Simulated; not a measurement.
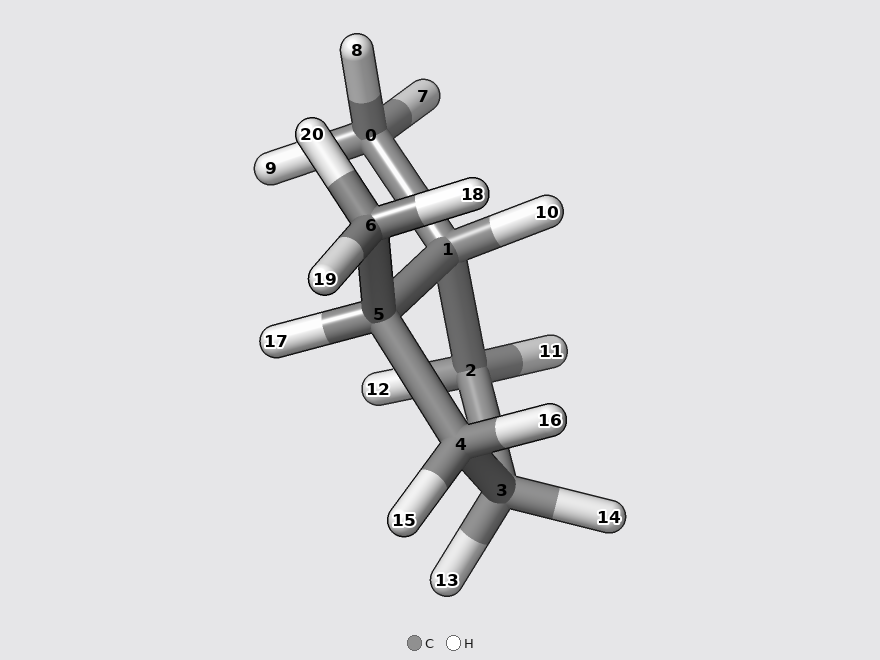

The picture shows the input geometry. Atoms are numbered from 0, in the order of the input.

Input file:

```yaml
crystal:
  periodic: [false, false, false]
  atoms:
    - {symbol: C, position_ang: [1.194582, -1.682899, -0.608633]}
    - {symbol: C, position_ang: [0.040957, -0.730320, -0.372917]}
    - {symbol: C, position_ang: [-0.350412, 0.089599, -1.600874]}
    - {symbol: C, position_ang: [-1.135332, 1.297253, -1.058398]}
    - {symbol: C, position_ang: [-0.860475, 1.322144, 0.456761]}
    - {symbol: C, position_ang: [0.293857, 0.346669, 0.683873]}
    - {symbol: C, position_ang: [0.400793, -0.161006, 2.106820]}
    - {symbol: H, position_ang: [0.962882, -2.399885, -1.400643]}
    - {symbol: H, position_ang: [1.440079, -2.254473, 0.289900]}
    - {symbol: H, position_ang: [2.091336, -1.132611, -0.911546]}
    - {symbol: H, position_ang: [-0.835969, -1.307914, -0.044408]}
    - {symbol: H, position_ang: [-0.915437, -0.493328, -2.331965]}
    - {symbol: H, position_ang: [0.563315, 0.425303, -2.103890]}
    - {symbol: H, position_ang: [-0.813245, 2.222532, -1.540575]}
    - {symbol: H, position_ang: [-2.204474, 1.200611, -1.258780]}
    - {symbol: H, position_ang: [-0.640983, 2.323676, 0.833908]}
    - {symbol: H, position_ang: [-1.737040, 0.963975, 1.007779]}
    - {symbol: H, position_ang: [1.234614, 0.849434, 0.414485]}
    - {symbol: H, position_ang: [-0.512489, -0.691691, 2.394955]}
    - {symbol: H, position_ang: [0.542352, 0.661488, 2.812883]}
    - {symbol: H, position_ang: [1.241108, -0.848557, 2.231244]}
basis:
  gaussian: {orbitals: def2-SVP}
magnetization: {spin_polarized: true, initial_magnetization: 0}
hamiltonian: {xc: {name: PBE}}
md: {timestep: 1 fs, n_steps: 50, ensemble: nvt_nose_hoover, temperature: 300, initial_velocities: maxwell_boltzmann, seed: 609}
```

It was started with:

```sh
dft run in.yaml --threads 2 --pin off --events-out ev --progress --plain --max-ram 32768MiB --backend cpu
```

Result (its end):

```
mean field -7471.56068385 eV, -274.5747907258 hartree, gradient 2.3e-5 eV, S^2 0.000000; 1 other end points of the search recorded, 0 dependent functions left out
the calculation of the forces begins
reference -7471.56072152 eV, -274.5747921100 hartree; 28, 28 occupied and 140, 140 virtual orbitals, 1918 factors
md step    50: t =    50.00 fs  T =   175.8 K  F+E_penalty+E_count = -7471.56068385 eV  E_kin = 0.431861 eV  conserved = -7471.17544809 eV  (33 SCF iters)
Total energy: -7471.56072152 eV, -274.5747921100 hartree
Atom 0 at     1.264140    -1.629340    -0.646937 Å, force     0.061595    -0.538472    -0.967397 eV/Å
Atom 1 at     0.045304    -0.760345    -0.326015 Å, force    -0.054306     0.351938    -0.777755 eV/Å
Atom 2 at    -0.483549     0.009297    -1.610841 Å, force    -0.675511    -0.430289     0.201350 eV/Å
Atom 3 at    -0.993226     1.400927    -1.094371 Å, force     0.696176     0.252042    -0.615220 eV/Å
Atom 4 at    -0.936558     1.273184     0.441305 Å, force     0.237658     0.218940     0.726646 eV/Å
Atom 5 at     0.277089     0.356451     0.704028 Å, force     0.493092    -0.662269    -0.005131 eV/Å
Atom 6 at     0.390882    -0.167860     2.153225 Å, force     0.115928     0.730696     0.900454 eV/Å
Atom 7 at     1.013965    -2.367636    -1.488327 Å, force     0.175103     0.380279     0.989174 eV/Å
Atom 8 at     1.710830    -2.174001     0.230704 Å, force    -0.305770     0.193775    -0.424765 eV/Å
Atom 9 at     2.066039    -0.993465    -1.121817 Å, force    -0.267482    -0.161206     0.462895 eV/Å
Atom 10 at    -0.848184    -1.342205     0.059892 Å, force     0.706446    -0.047924    -0.186615 eV/Å
Atom 11 at    -1.361971    -0.596514    -1.971485 Å, force     0.547658     0.338918    -0.329672 eV/Å
Atom 12 at     0.281069     0.121187    -2.439808 Å, force    -0.487881    -0.235741     0.572971 eV/Å
Atom 13 at    -0.217317     2.173965    -1.406918 Å, force    -0.672836    -0.397270     0.242223 eV/Å
Atom 14 at    -1.970754     1.717757    -1.580882 Å, force     0.623154    -0.238656     0.655487 eV/Å
Atom 15 at    -0.720409     2.254171     0.964740 Å, force    -0.809403    -0.512987    -0.217949 eV/Å
Atom 16 at    -1.817738     0.695463     0.876535 Å, force     0.342946     0.907426    -0.284435 eV/Å
Atom 17 at     1.236306     0.894692     0.417426 Å, force    -0.527565    -0.204992     0.234585 eV/Å
Atom 18 at    -0.512832    -0.784795     2.472460 Å, force     0.439529     0.782096    -0.240950 eV/Å
Atom 19 at     0.533031     0.759339     2.829264 Å, force    -0.387785    -1.210002    -0.398364 eV/Å
Atom 20 at     1.260985    -0.849834     2.387593 Å, force    -0.250747     0.483698    -0.537533 eV/Å
Dipole moment:     0.018731     0.001744    -0.003015 e Å
```

The calculation finished and met its thresholds.

Timing: the run behind this (21 atoms in its input) took 4.4 min on 2 threads of AMD EPYC 7R13. The host was shared with other jobs. The program was a development build.
